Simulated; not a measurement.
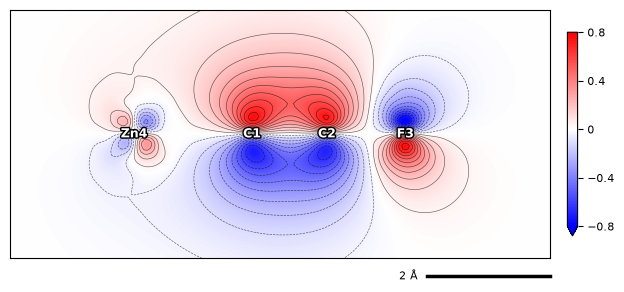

C2FZn (doublet). The HOMO (β) on a plane that holds the molecular axis (values in Å⁻³ᐟ²; the overall sign is arbitrary).

Geometry: PBE0-D3(BJ)/def2-SVP.

All numbers below come from isolated molecule in a Gaussian basis; Kohn-Sham density functional theory, functional PBE0.

Where does this orbital lie, and at what energy?

By Hirshfeld shares it lies mainly on C1 (about 45 %), C2 (about 40 %) and F3 (about 10 %); π-bonding across C1–C2. It is one of a degenerate set, so its orientation is arbitrary. Its energy is −7.68 eV.

Cost: the run behind this (4 atoms in its input) took 12 s on one thread of Arm Neoverse V2. The host was shared, so the time is rough. The program was a development build.
